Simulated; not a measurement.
Consider C$_{4}$H$_{8}$Au (charge +1).

| atom | x (Å) | y (Å) | z (Å) |
| --- | --- | --- | --- |
| C | 0.1392 | 0.8510 | 1.9252 |
| C | -0.4034 | 0.4839 | 0.5741 |
| C | -0.3171 | 1.3285 | -0.5886 |
| C | -1.3256 | 1.3375 | -1.7012 |
| Au | 1.1642 | -0.3246 | -0.7881 |
| H | 0.4497 | -0.0393 | 2.5046 |
| H | -0.7036 | 1.3094 | 2.4935 |
| H | 0.9654 | 1.5844 | 1.8810 |
| H | -1.1914 | -0.2924 | 0.5582 |
| H | 0.3110 | 2.2339 | -0.4910 |
| H | -2.0539 | 2.1481 | -1.4648 |
| H | -1.8840 | 0.3876 | -1.7939 |
| H | -0.8707 | 1.6092 | -2.6727 |

Geometry: BLYP-D3(BJ)/def2-SVP; core potentials replace the inner electrons of Au.

All numbers below come from isolated molecule in a Gaussian basis; Kohn-Sham density functional theory, functional PBE0.

**Predict the electron density and electron localisation function between the atoms.**

C–C (1.44 Å): ρ is about 1.9 e/Å³ halfway; the ELF peaks at about 0.95 between the atoms, as expected for localised, covalent bonding.
C–H (1.11 Å): the density is about 2 e/Å³ at the midpoint; the ELF climbs to about 1 towards the hydrogen, as it does in any bond to H; a covalent bond by its length.
C–C (1.50 Å): ρ is about 1.7 e/Å³ halfway; the ELF peaks at about 0.95 between the atoms, as expected for a covalent bond.

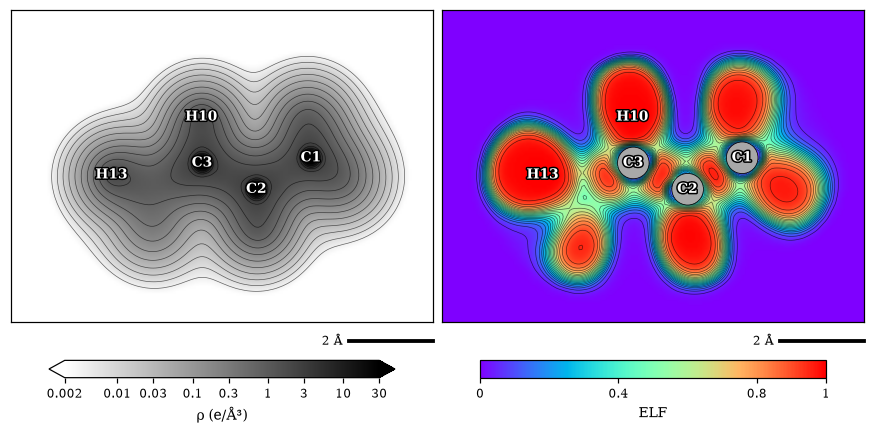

Computed electron density and electron localisation function on the plane of atoms C1, C2 and C3, in this order. Grey discs cover the atomic cores in the ELF map. 

The run behind this (13 atoms in its input) took 12 s of wall time on 2 threads of Intel Xeon at 2.5 GHz (Skylake/Cascade Lake). Command: `dft run input.yaml --threads 2 --pin off --max-ram 4350MiB --events-out events.jsonl --progress --plain --runs-dir runs`. The host was shared, and the program was a development build.
